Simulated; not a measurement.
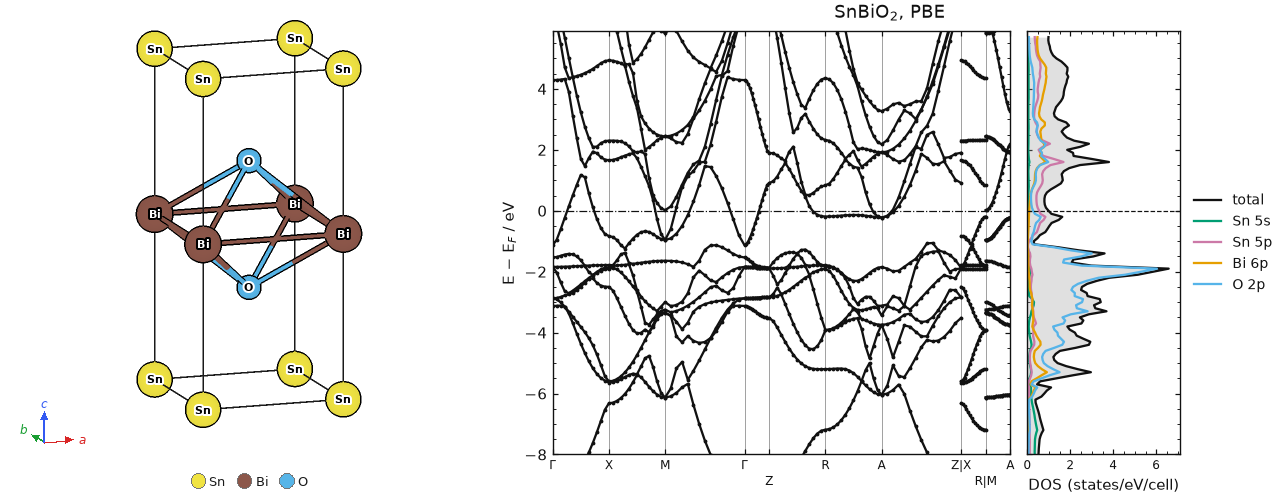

Band structure and density of states, beside the structure. Energies are counted from the Fermi level. The partial curves are projected on Löwdin-orthogonalised atomic shells.

This input was run:

```
crystal:
  lattice:
    - [3.0939822267, 0.0, 0.0]
    - [0.0, 3.0939822267, 0.0]
    - [0.0, 0.0, 7.0627781665]
  atoms:
    - { symbol: Sn, position: [0.0, 0.0, 0.0] }
    - { symbol: Bi, position: [0.0, 0.0, 0.5] }
    - { symbol: O, position: [0.5, 0.5, 0.3084708373] }
    - { symbol: O, position: [0.5, 0.5, 0.6915291627] }
basis:
  ecutwfc: 420
kpoints:
  mp_grid: { grid: [16, 16, 8] }
  band_path:
    path:
      - [[0.0, 0.0, 0.0], [0.0, 0.5, 0.0], [0.5, 0.5, 0.0], [0.0, 0.0, 0.0], [0.0, 0.0, 0.5], [0.0, 0.5, 0.5], [0.5, 0.5, 0.5], [0.0, 0.0, 0.5]]
      - [[0.0, 0.5, 0.0], [0.0, 0.5, 0.5]]
      - [[0.5, 0.5, 0.0], [0.5, 0.5, 0.5]]
    npoints: 14
hamiltonian:
  xc: pbe
scf:
  occupations: { method: gaussian, width: 0.1 }
  n_extra_bands: 10
output:
  forces: true
  stress: true
  eigenvalues: true
  populations: true
  dos: { projected: true, de: 0.02, nscf_kmesh: { grid: [20, 20, 10] } }
  bader: true
  write_density: true
  write_potential: true
  elf: true
  volumetric_format: npy
```

Run as:
```bash
dft run input.yaml --threads 1 --pin off --max-ram 2560MiB --backend cpu --events-out ev --progress --plain --runs-dir out
```

> Metal, semiconductor or insulator?

A metal: bands cross the Fermi level along this path.

> Where is the tallest peak in the window, and which states make it?

The tallest peak in the window is at −1.9 eV; by projected weight it is O 2p almost alone.

> What is the density of states at the Fermi level?

The density of states at the Fermi level is about 1.1 per eV and cell (mean within 0.25 eV), or 0.27 per atom.

The structure is an invented one, so it need not be a known or stable phase. The electron count is odd and the run has no spin polarisation, so a magnetic state may lie lower. Spin-orbit coupling is left out, which matters for Bi.

The PBE single point behind this (4 atoms in its input) needed 43 s on one thread of Intel Xeon 6975P-C (Granite Rapids), with a peak memory of 0.82 GiB. The host was shared, and the program was a development build.
